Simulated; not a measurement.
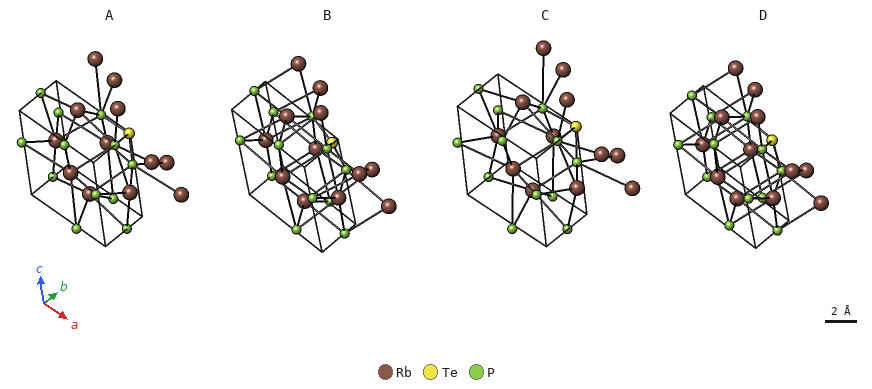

4 geometries from one relaxation of a crystal of Rb$_{3}$TeP$_{3}$ (built on the Tl3SbS3-160 type type), in shuffled order. Style: ball-and-stick. Shown: the cell of the calculation, slightly off an axis.

Method: DFT, PBEsol, plane waves, PAW. Set-up: plane-wave cutoff 420 eV; k-point mesh 4 × 4 × 4; occupations fermi dirac; smearing width 0.03 eV; no spin polarisation; cell and atoms relaxed; force threshold 0.01 eV/Å; at most 120 steps.

**Order the frames from highest to lowest energy.**

C, A, D, B. They are steps 0, 2, 4, 11, at +1.707 eV per cell of the calculation, +0.517 eV per cell of the calculation, +0.182 eV per cell of the calculation relative to the last. The largest moves relative to the cell, 0.39 Å, are those of Te and P atoms. By element the largest moves are P 0.39 Å, Te 0.39 Å, Rb 0.36 Å. The drawn cell changes as follows: a = b = c 6.880 → 6.775 Å (−1.5 %), α 104.4° → 109.3°, β 104.4° → 109.3°, γ 104.4° → 109.3°; the volume changes by −16.4 %. Among the contacts that change: P–Rb 5.029 → 3.448 Å, P–Te 2.752 → 2.402 Å, P–Rb 4.038 → 3.719 Å, P–Rb 3.415 → 3.403 Å. New bonds form, among them: P–Rb (5.03 → 3.45 Å). Among the angles between lasting bonds that change: P–Rb–P 111.7° → 137.0°, Rb–P–Te 108.2° → 131.7°, P–Te–P 99.1° → 118.6°. The space group stays R3m (No. 160). The energy falls by 1.707 eV per cell of the calculation in 10 accepted moves (11 points after the start). The largest force component goes from 2 to 0.0041 eV/Å. Pressure: −3.71 GPa at the start and 0.02 GPa at the end. The SCF was repeated once at an unchanged geometry on a basis and grid sized afresh for the cell, which shifted the energy by 1.0 meV per cell of the calculation at most.

Cost: the PBEsol relaxation behind this (7 atoms in its input) took 36 s of wall time on 4 threads of Arm Neoverse V1, with a peak memory of 0.54 GiB. Launch command: `dft run input.yaml --threads 4 --pin off --max-ram 4608MiB --backend cpu --events-out ev --progress --plain --runs-dir out`. The host was shared with other jobs. The program was a development build.
